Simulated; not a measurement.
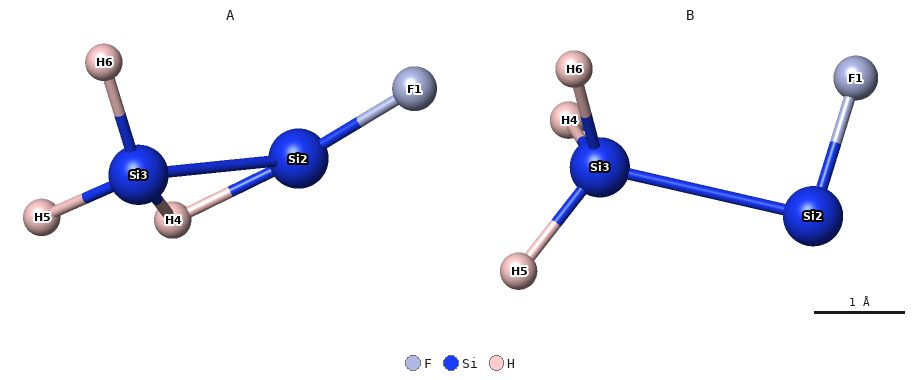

Two geometries of Si$_{2}$H$_{3}$F, drawn at one scale. One is the start of a relaxation, the other its converged end. Style: ball-and-stick. Shown from a free direction.

Theory: RKS PBE-D4/def2-SVP. Settings: force threshold 0.03 eV/Å; at most 250 steps.

Which one is relaxed?

Structure B is the relaxed one. The atom that moves furthest after the best rigid fit is H4 (1.47 Å). Largest moves by element: H 1.47 Å, Si 1.17 Å, F 0.26 Å. Among the contacts that change: Si2–H4 1.570 → 3.274 Å, Si2–Si3 2.184 → 2.453 Å, Si3–H4 1.420 → 1.512 Å, F1–Si2 1.597 → 1.662 Å. Bond angles that change, for instance: Si2–Si3–H4 45.8° → 109.0°, H4–Si3–H5 62.7° → 108.2°, H4–Si3–H6 141.8° → 107.2°. Over 24 accepted moves (27 points after the start) the energy falls by 4.759 eV. The largest force component goes from 5.1 to 0.011 eV/Å. The line search rejected the trial steps at points 7, 16, 23 of the run, counted from 0. The forces were under the threshold at step 22 (counted from 0), but the run went on from there. The run took 23 s on 2 threads of Intel Xeon Platinum 8259CL @ 2.50GHz, on a shared host.
